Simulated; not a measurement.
**CH$_{4}$Cl$_{3}$GaO (SMILES C[OH+][Ga-]([Cl])([Cl])[Cl]): density, localisation and related maps**

The calculation's input:

```
crystal:
  periodic: [false, false, false]
  atoms:
    - {symbol: C, position_ang: [0.375314, -1.177686, 0.790683]}
    - {symbol: O, position_ang: [0.762459, -0.023629, 0.024995]}
    - {symbol: Ga, position_ang: [-0.640438, 1.284561, -0.674759]}
    - {symbol: Cl, position_ang: [-2.068427, -0.083427, -1.522194]}
    - {symbol: Cl, position_ang: [0.662863, 2.284021, -2.057721]}
    - {symbol: Cl, position_ang: [-1.219195, 2.253243, 1.142591]}
    - {symbol: H, position_ang: [1.268237, -1.642568, 1.207327]}
    - {symbol: H, position_ang: [-0.184086, -1.878967, 0.171092]}
    - {symbol: H, position_ang: [-0.256840, -0.809244, 1.595648]}
    - {symbol: H, position_ang: [1.383315, -0.257404, -0.674861]}
basis:
  gaussian: {orbitals: def2-TZVPP}
hamiltonian: {xc: pbe0, dispersion: d4}
output: {orbitals: {seedname: orbitals}}
```

Command:

```sh
dft run in.yaml --threads 4 --pin off --events-out ev --progress --plain --max-ram 11315MiB
```

Geometry: PBE0-D4/def2-TZVP.

Computed with RKS PBE0-D4/def2-TZVPP.

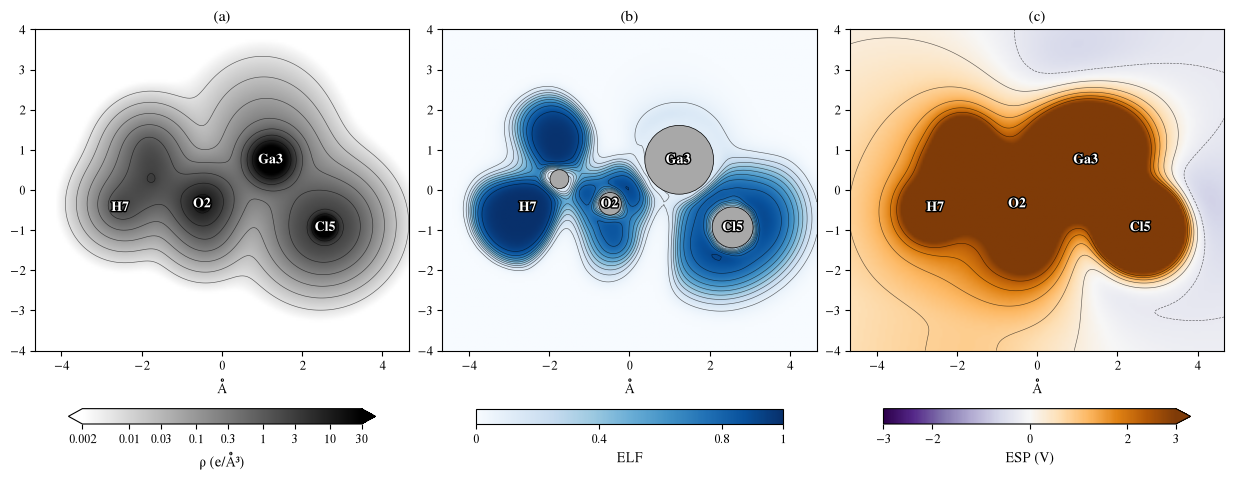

Figure 1. (a) electron density; (b) electron localisation function; (c) electrostatic potential on the plane of atoms O2, Ga3 and Cl5. Grey discs cover the atomic cores in the ELF map.

### Interpret the plot.

- The plane passes through O, Ga, Cl and H nuclei.
- Ga–O (2.04 Å): ρ at the midpoint is about 0.49 e/Å³; the ELF peaks at about 0.90 in the valence shell of O, 0.6 Å from its nucleus, and is about 0.25 at the midpoint.
- Ga–Cl (2.15 Å): ρ is about 0.73 e/Å³ halfway; the ELF peaks at about 0.85 in the valence shell of Cl, 0.8 Å from its nucleus, and is about 0.60 at the midpoint.
- The ELF also peaks beside Cl5, away from the bonds: lone-pair regions.
- In this plane, outside the dense part of the molecule, the potential is most negative (−0.7 V) near Cl5.

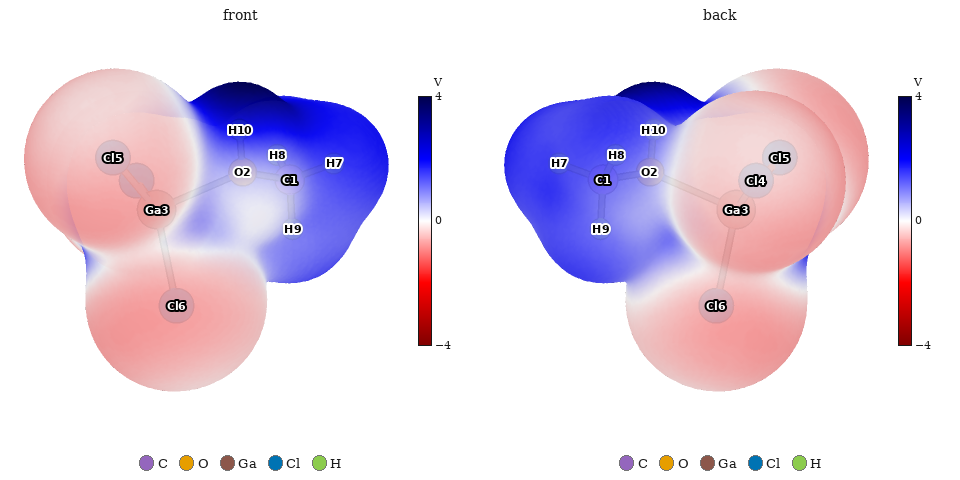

Figure 2. The molecular electrostatic potential painted on the density surface at 0.002 e/bohr³, seen from the front and from behind; red is negative and blue positive.

### Which sites attract a positive test charge, and which a negative one?

A positive charge is drawn to the negative regions and a negative charge to the positive ones. The most negative region (about −0.8 V, or −18 kcal/mol for a unit charge) lies over Cl4, Cl5 and Cl6, the most positive (about +3.7 V, or +85 kcal/mol for a unit charge) over H10.

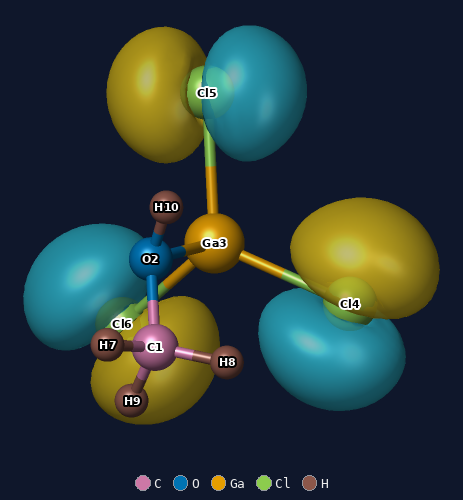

Figure 3. The HOMO at ±0.1 Å⁻³ᐟ² (yellow and cyan are the two phases), seen at an oblique angle.

### Describe this orbital and give its energy.

It lies mainly on Cl4 (about 40 %), Cl6 (about 35 %) and Cl5 (about 25 %); largely a combination of lone pairs on Cl4, Cl6 and Cl5. Its energy is −8.71 eV.

Cost: the PBE0-D4/def2-TZVPP single point behind this (10 atoms in its input) needed 7 s of wall time on 4 threads of Arm Neoverse V1. The host was shared, so the time is rough. The program was a development build.
